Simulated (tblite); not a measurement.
# C₄H₇F₂O: geometry relaxation

The run: geometry relaxation of C₄H₇F₂O, multiplicity 2. Method and program: GFN2-xTB geometry optimisation, gas phase (tblite 0.8.0).

It belongs to a series of runs on one base structure; here: H removed from sp3 C.

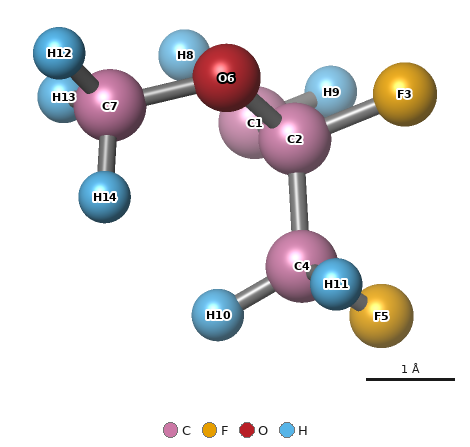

**Figure 1.** The input geometry (ball-and-stick view, seen at a tilt; atoms are numbered from 1 in the order of the input). Bond lengths as drawn: C–C 1.48 to 1.53 Å, C–F 1.36 to 1.39 Å, C–H 1.11 to 1.13 Å and C–O 1.37 Å.

Key numbers:

| quantity | value |
| --- | --- |
| outcome | converged |
| total energy | −695.8958 eV |
| hardware | 1 CPU thread, shared host |
| wall time | 1.2 s |
| peak memory | 0.18 GiB |

The input:
```
{"job": {"kind": "relax", "xc": "GFN2-xTB", "basis": "xTB"}, "charge": 0, "multiplicity": 2}
C     -0.753700     1.197400     0.676300
C     -0.426400     0.306700    -0.518200
F     -1.047900     0.858000    -1.599000
C     -1.044500    -1.011900    -0.258200
F     -2.415800    -0.867900    -0.123600
O      0.921000     0.283100    -0.789400
C      1.728100    -0.161600     0.227900
H      0.154400     1.748500     1.014800
H     -1.537000     1.955800     0.378200
H     -0.652100    -1.565300     0.628800
H     -0.886900    -1.700900    -1.135900
H      2.808400    -0.160100    -0.051700
H      1.652800     0.383300     1.194200
H      1.499100    -1.265500     0.333700
```

The first line tells a small driver script what to run in tblite; the rest is the geometry in Å.

Run as:
```bash
OMP_NUM_THREADS=1 python <driver script> task.json out
```

The program's output:
```
step      E/eV     max force
  0    -694.90243    3.099
  1    -695.27577    1.604
  2    -695.36340    0.796
  3    -695.42999    0.704
  4    -695.49740    0.496
  5    -695.52155    0.444
  6    -695.53832    0.405
  7    -695.55827    0.337
  8    -695.57132    0.323
  9    -695.58062    0.226
 10    -695.58784    0.170
 11    -695.59386    0.188
 12    -695.59810    0.189
 13    -695.60083    0.180
 14    -695.60313    0.150
 15    -695.60586    0.165
 16    -695.60854    0.134
 17    -695.61062    0.109
 18    -695.61225    0.108
 19    -695.61399    0.118
 20    -695.61606    0.131
 21    -695.61808    0.114
 22    -695.61938    0.099
 23    -695.62013    0.083
 24    -695.62077    0.073
 25    -695.62139    0.063
 26    -695.62185    0.053
 27    -695.62213    0.037
 28    -695.62235    0.047
 29    -695.62257    0.055
 30    -695.62277    0.043
 31    -695.62292    0.028
 32    -695.62300    0.019
 33    -695.62306    0.023
 34    -695.62312    0.024
 35    -695.62317    0.020
 36    -695.62323    0.016
 37    -695.62330    0.024
 38    -695.62338    0.025
 39    -695.62346    0.024
 40    -695.62357    0.027
 41    -695.62373    0.038
 42    -695.62399    0.056
 43    -695.62436    0.072
 44    -695.62486    0.080
 45    -695.62551    0.081
 46    -695.62638    0.093
 47    -695.62743    0.094
 48    -695.62851    0.103
 49    -695.62917    0.076
 50    -695.62908    0.166
 51    -695.62987    0.071
 52    -695.63013    0.044
 53    -695.63058    0.041
 54    -695.63112    0.049
 55    -695.63151    0.059
 56    -695.63181    0.052
 57    -695.63200    0.045
 58    -695.63212    0.046
 59    -695.63237    0.061
 60    -695.63258    0.054
 61    -695.63306    0.041
 62    -695.63332    0.042
 63    -695.63387    0.056
 64    -695.63423    0.061
 65    -695.63469    0.049
 66    -695.63510    0.049
 67    -695.63569    0.079
 68    -695.63638    0.086
 69    -695.63714    0.071
 70    -695.63784    0.061
 71    -695.63840    0.046
 72    -695.63858    0.132
 73    -695.63895    0.095
 74    -695.63912    0.037
 75    -695.63937    0.028
 76    -695.63949    0.029
 77    -695.63962    0.031
 78    -695.63972    0.028
 79    -695.63983    0.021
 80    -695.63995    0.021
 81    -695.64004    0.019
 82    -695.64011    0.023
 83    -695.64020    0.023
 84    -695.64032    0.029
 85    -695.64043    0.052
 86    -695.64047    0.050
 87    -695.64069    0.027
 88    -695.64083    0.032
 89    -695.64124    0.043
 90    -695.64171    0.068
 91    -695.64241    0.084
 92    -695.64339    0.139
 93    -695.64445    0.078
 94    -695.64448    0.149
 95    -695.64574    0.134
 96    -695.64591    0.122
 97    -695.64706    0.056
 98    -695.64827    0.187
 99    -695.64925    0.108
100    -695.64981    0.083
101    -695.65015    0.098
102    -695.65051    0.076
103    -695.65115    0.067
104    -695.65154    0.043
105    -695.65192    0.069
106    -695.65221    0.114
107    -695.65254    0.108
108    -695.65329    0.113
109    -695.65462    0.088
110    -695.64829    0.380
111    -695.65599    0.082
112    -695.65633    0.162
113    -695.65785    0.085
114    -695.65629    0.330
115    -695.65962    0.049
116    -695.66061    0.054
117    -695.65088    0.642
118    -695.66216    0.063
119    -695.66316    0.072
120    -695.65689    0.664
121    -695.66471    0.070
122    -695.66571    0.093
123    -695.65724    0.695
124    -695.66708    0.109
125    -695.66805    0.112
126    -695.65946    0.801
127    -695.66984    0.097
128    -695.67104    0.129
129    -695.66315    0.749
130    -695.67348    0.142
131    -695.67496    0.147
132    -695.66748    0.819
133    -695.67793    0.090
134    -695.67948    0.128
135    -695.67573    0.637
136    -695.68257    0.088
137    -695.68387    0.098
138    -695.68413    0.423
139    -695.68678    0.100
140    -695.68774    0.095
141    -695.68917    0.258
142    -695.69109    0.082
143    -695.69211    0.116
144    -695.69413    0.185
145    -695.69641    0.165
146    -695.69848    0.265
147    -695.69070    0.634
148    -695.70313    0.255
149    -695.70601    0.248
150    -695.69445    0.788
151    -695.71195    0.140
152    -695.71521    0.149
153    -695.69904    0.792
154    -695.72026    0.112
155    -695.72269    0.134
156    -695.72428    0.348
157    -695.72802    0.166
158    -695.72968    0.168
159    -695.73496    0.197
160    -695.73712    0.206
161    -695.73946    0.245
162    -695.74552    0.290
163    -695.75234    0.281
164    -695.75918    0.278
165    -695.76537    0.406
166    -695.75768    0.647
167    -695.78368    0.277
168    -695.79135    0.195
169    -695.80715    0.428
170    -695.81527    0.259
171    -695.82697    0.208
172    -695.83219    0.209
173    -695.83255    0.168
174    -695.83463    0.076
175    -695.83517    0.054
176    -695.83577    0.027
177    -695.83607    0.037
178    -695.83624    0.042
179    -695.83647    0.043
180    -695.83674    0.042
181    -695.83694    0.038
182    -695.83712    0.045
183    -695.83732    0.048
184    -695.83759    0.047
185    -695.83791    0.056
186    -695.83836    0.066
187    -695.83916    0.066
188    -695.84041    0.146
189    -695.84221    0.153
190    -695.84448    0.196
191    -695.84826    0.167
192    -695.81285    0.850
193    -695.85237    0.140
194    -695.85496    0.128
195    -695.84562    0.732
196    -695.86067    0.089
197    -695.86377    0.091
198    -695.84806    0.775
199    -695.86822    0.092
200    -695.87066    0.119
201    -695.86963    0.470
202    -695.87582    0.137
203    -695.87752    0.133
204    -695.88079    0.198
205    -695.88249    0.094
206    -695.88413    0.081
207    -695.88562    0.087
208    -695.88727    0.084
209    -695.88886    0.076
210    -695.88968    0.086
211    -695.89045    0.070
212    -695.89115    0.077
213    -695.89210    0.060
214    -695.89309    0.076
215    -695.89395    0.048
216    -695.89442    0.053
217    -695.89466    0.029
218    -695.89479    0.031
219    -695.89491    0.027
220    -695.89497    0.019
221    -695.89504    0.019
222    -695.89510    0.021
223    -695.89514    0.015
224    -695.89517    0.011
225    -695.89519    0.011
226    -695.89521    0.012
227    -695.89524    0.013
228    -695.89527    0.015
229    -695.89530    0.018
230    -695.89535    0.016
231    -695.89542    0.023
232    -695.89551    0.035
233    -695.89562    0.041
234    -695.89573    0.032
235    -695.89579    0.016
236    -695.89582    0.010
```

Trajectory as extended XYZ (Å, eV, eV/Å), 8 of the 237 frames kept, from step=0 to step=236:
```
14
Properties=species:S:1:pos:R:3:forces:R:3 step=0 energy=-694.90243
C    -0.7537    1.1974    0.6763    0.5560   2.4580  -1.4420
C    -0.4264    0.3067   -0.5182   -0.5000   1.4370   1.8320
F    -1.0479    0.8580   -1.5990    0.1530   0.0630  -0.6390
C    -1.0445   -1.0119   -0.2582   -0.8470  -2.9240  -0.5790
F    -2.4158   -0.8679   -0.1236    0.6980  -0.1290   0.1480
O     0.9210    0.2831   -0.7894    0.4080   0.9080  -1.2300
C     1.7281   -0.1616    0.2279    1.2720  -2.0420   0.9360
H     0.1544    1.7485    1.0148   -0.9290  -0.6010   0.2410
H    -1.5370    1.9558    0.3782    0.5250  -1.1750   0.7910
H    -0.6521   -1.5653    0.6288   -0.3860   0.6770  -0.2880
H    -0.8869   -1.7009   -1.1359   -0.2060   0.4690   0.4070
H     2.8084   -0.1601   -0.0517   -0.8310   0.4670  -0.2900
H     1.6528    0.3833    1.1942   -0.2130  -0.4120  -0.5320
H     1.4991   -1.2655    0.3337    0.3030   0.8030   0.6460
14
Properties=species:S:1:pos:R:3:forces:R:3 step=34 energy=-695.62312
C    -0.7365    1.3816    0.4980    0.0050   0.0050  -0.0040
C    -0.3940    0.3892   -0.5352   -0.0030   0.0000   0.0030
F    -0.9057    0.8032   -1.7565   -0.0060  -0.0010  -0.0020
C    -1.0785   -0.9871   -0.2476    0.0060   0.0110  -0.0070
F    -2.4142   -0.8177   -0.0395    0.0080  -0.0060   0.0090
O     0.9680    0.2294   -0.8054   -0.0090  -0.0100   0.0200
C     1.7970   -0.2679    0.2206   -0.0020  -0.0010   0.0060
H    -0.0007    1.7535    1.1795    0.0060   0.0090  -0.0090
H    -1.7335    1.7727    0.5115    0.0040  -0.0100  -0.0010
H    -0.6650   -1.4422    0.6567    0.0020   0.0050  -0.0110
H    -0.9506   -1.6362   -1.1192   -0.0040  -0.0010  -0.0010
H     2.8130   -0.1216   -0.1415   -0.0070   0.0050   0.0050
H     1.6680    0.2785    1.1586    0.0000  -0.0120   0.0010
H     1.6322   -1.3358    0.3979    0.0010   0.0060  -0.0080
14
Properties=species:S:1:pos:R:3:forces:R:3 step=67 energy=-695.63569
C    -0.6903    1.3848    0.4935   -0.0660   0.0040  -0.0440
C    -0.3802    0.3747   -0.5373    0.0340   0.0320   0.0000
F    -0.8843    0.8105   -1.7661   -0.0120   0.0090   0.0060
C    -1.0812   -0.9810   -0.2563   -0.0170   0.0000  -0.0010
F    -2.3834   -0.7868    0.0970   -0.0390  -0.0180  -0.0140
O     0.9774    0.2036   -0.8031    0.0450  -0.0140   0.0030
C     1.7679   -0.2969    0.2533    0.0360  -0.0160   0.0140
H     0.0732    2.0315    0.8764    0.0110  -0.0170  -0.0200
H    -1.7250    1.6090    0.6654    0.0220   0.0070   0.0490
H    -0.5975   -1.4997    0.5755    0.0110   0.0030  -0.0040
H    -1.0598   -1.5855   -1.1676   -0.0240  -0.0240   0.0020
H     2.7885    0.0106    0.0327    0.0030   0.0320   0.0080
H     1.4593    0.1158    1.2178    0.0270  -0.0050   0.0010
H     1.7346   -1.3910    0.2967   -0.0310   0.0080   0.0000
14
Properties=species:S:1:pos:R:3:forces:R:3 step=101 energy=-695.65015
C    -0.6166    1.3244    0.5316    0.0120   0.0540   0.0010
C    -0.3697    0.3320   -0.5390   -0.0040   0.0130  -0.0260
F    -0.8218    0.8768   -1.7480   -0.0010   0.0130  -0.0100
C    -1.1436   -0.9856   -0.3340    0.0000  -0.0010  -0.0070
F    -2.4454   -0.7445    0.0029    0.0080   0.0090   0.0400
O     0.9831    0.0938   -0.8068    0.0020  -0.0140  -0.0020
C     1.7848   -0.2545    0.3010   -0.0030  -0.0020   0.0020
H    -0.0317    2.2276    0.5310   -0.0550  -0.0800   0.0120
H    -1.5288    1.2746    1.0946    0.0480   0.0040  -0.0070
H    -0.6961   -1.5593    0.4828   -0.0130  -0.0080   0.0050
H    -1.1425   -1.5612   -1.2634    0.0260  -0.0040  -0.0140
H     2.8101   -0.0448    0.0013   -0.0120   0.0150   0.0230
H     1.5219    0.3400    1.1834    0.0150  -0.0130  -0.0290
H     1.6957   -1.3198    0.5405   -0.0240   0.0130   0.0130
14
Properties=species:S:1:pos:R:3:forces:R:3 step=135 energy=-695.67573
C    -0.5834    1.2224    0.5464   -0.0860   0.0490   0.4390
C    -0.3570    0.3108   -0.5908    0.0360  -0.0150   0.0270
F    -0.6787    0.9553   -1.7685   -0.0100  -0.0060   0.0370
C    -1.2118   -0.9747   -0.4803   -0.0260  -0.0400  -0.0100
F    -2.4641   -0.7233    0.0068    0.0450   0.0030  -0.0430
O     0.9858   -0.0943   -0.7878   -0.0130   0.0030   0.1780
C     1.7737   -0.1567    0.3828    0.0330  -0.0170   0.0780
H    -0.5553    2.2893    0.3795   -0.0730  -0.3150   0.0670
H    -0.8471    0.8113    1.5209    0.1360   0.2980  -0.5460
H    -0.7244   -1.6666    0.2156   -0.0360   0.0190  -0.0350
H    -1.3131   -1.4310   -1.4690   -0.0190   0.0220   0.0180
H     2.7549   -0.4970    0.0483   -0.0970   0.0560   0.0560
H     1.8566    0.8320    0.8643   -0.0160  -0.2200  -0.1080
H     1.3632   -0.8780    1.1097    0.1250   0.1630  -0.1570
14
Properties=species:S:1:pos:R:3:forces:R:3 step=169 energy=-695.80715
C    -0.5845    1.0285    0.7581    0.1350  -0.2350   0.1000
C    -0.2956    0.1153   -0.3575   -0.0340  -0.1290  -0.1090
F    -0.1529    0.8712   -1.5401    0.1060  -0.0130   0.1300
C    -1.4839   -0.8540   -0.6236   -0.0110  -0.0750   0.0340
F    -2.6827   -0.2050   -0.5608    0.1430  -0.1120  -0.1360
O     0.8025   -0.7061   -0.2177    0.2030   0.3410   0.1610
C     1.9834   -0.0800    0.3151   -0.1360  -0.1830  -0.0180
H    -1.2264    1.8540    0.5542   -0.0910   0.2110   0.0760
H    -0.3631    0.7122    1.7632   -0.0710   0.1030  -0.1810
H    -1.4766   -1.6209    0.1532   -0.0270  -0.0510   0.0180
H    -1.3561   -1.3068   -1.6152   -0.1360   0.1470   0.0960
H     2.8080   -0.2769   -0.3793   -0.1490   0.0640   0.1650
H     1.8299    0.9993    0.4321    0.0660  -0.1890  -0.0710
H     2.1973   -0.5313    1.2960    0.0050   0.1220  -0.2660
14
Properties=species:S:1:pos:R:3:forces:R:3 step=202 energy=-695.87582
C    -0.6554    1.0769    0.7551    0.0280   0.0880  -0.0220
C    -0.2928    0.0854   -0.2747   -0.0290  -0.0150  -0.0160
F     0.0373    0.7546   -1.4545   -0.0160  -0.0370   0.0100
C    -1.4832   -0.8641   -0.5967   -0.0120  -0.0160   0.0080
F    -2.6532   -0.1760   -0.7109    0.0050   0.0010   0.0100
O     0.7500   -0.7636    0.0641    0.0040   0.0430   0.0400
C     1.9955   -0.1061    0.2768   -0.0200  -0.0330   0.0040
H    -1.0144    2.0429    0.4556    0.0170  -0.0820   0.0140
H    -0.7228    0.7591    1.7765    0.0130   0.0030  -0.0310
H    -1.5858   -1.5798    0.2220    0.0000  -0.0030   0.0080
H    -1.3028   -1.3787   -1.5440    0.0520   0.0360  -0.0130
H     2.5088    0.0481   -0.6781   -0.0170   0.0020   0.0860
H     1.8357    0.8616    0.7636    0.0210  -0.0460   0.0160
H     2.5823   -0.7610    0.9230   -0.0480   0.0600  -0.1130
14
Properties=species:S:1:pos:R:3:forces:R:3 step=236 energy=-695.89582
C    -0.6302    1.1348    0.6717    0.0080  -0.0010   0.0020
C    -0.2918    0.0765   -0.2950    0.0040   0.0060  -0.0050
F     0.0527    0.6708   -1.5112    0.0010  -0.0030  -0.0030
C    -1.4918   -0.8732   -0.5769    0.0040   0.0070   0.0000
F    -2.6670   -0.1889   -0.6516   -0.0010  -0.0050  -0.0020
O     0.7366   -0.7737    0.0857   -0.0030   0.0000   0.0040
C     1.9755   -0.1243    0.3336   -0.0070  -0.0020  -0.0070
H    -0.9225    2.1003    0.3134   -0.0070  -0.0020   0.0010
H    -0.7451    0.8733    1.7039    0.0020  -0.0020   0.0010
H    -1.5663   -1.5937    0.2406    0.0000   0.0020  -0.0020
H    -1.3303   -1.3758   -1.5343    0.0010   0.0010   0.0070
H     2.3552    0.3485   -0.5754    0.0010  -0.0010  -0.0030
H     1.8676    0.6318    1.1170   -0.0050   0.0040   0.0060
H     2.6569   -0.9068    0.6562    0.0020  -0.0040   0.0000
```

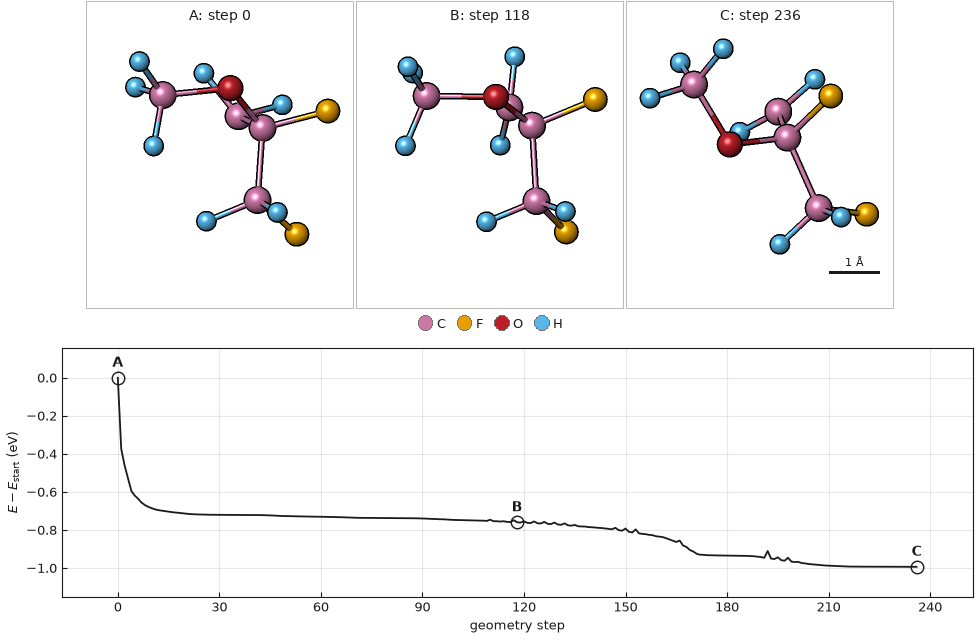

**Figure 2.** Frames of the relaxation (ball-and-stick view, seen at a tilt) above the curves, on which the letters mark them (steps are counted from 0).

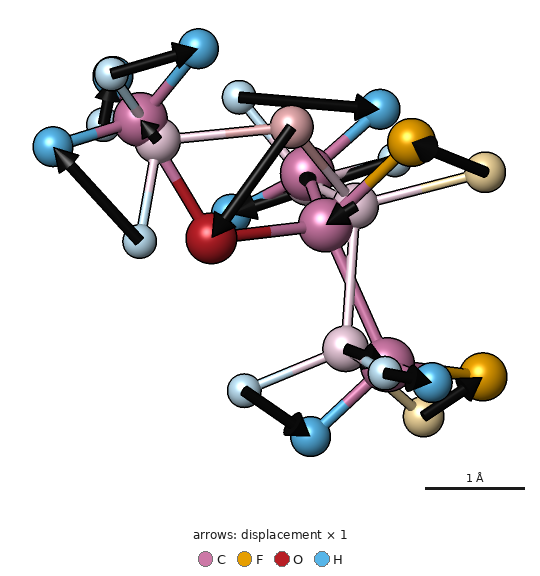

**Figure 3.** Start (faint) and end (solid) with the displacements as black arrows, at true length (ball-and-stick view, seen at a tilt). The two geometries are laid on each other by the best rigid fit. H9 moves most after the best rigid fit: 1.76 Å. By element the largest moves are H 1.76 Å, O 1.40 Å, F 1.10 Å, C 0.49 Å. Among the contacts that change: C2–C4 1.479 → 1.556 Å, C1–H9 1.130 → 1.071 Å, C1–C2 1.526 → 1.473 Å, O6–C7 1.373 → 1.421 Å. Among the angles that change: H8–C1–H9 108.2° → 120.9°, C4–C2–O6 115.4° → 104.3°, C2–C1–H9 109.5° → 118.8°. After 236 geometry steps the energy has fallen by 0.993 eV. The largest force component goes from 2.9 to 0.008 eV/Å. (Atoms are counted from 1 in the order of the input.)

Hardware used: one thread of Arm Neoverse V1. The machine was shared with other jobs.
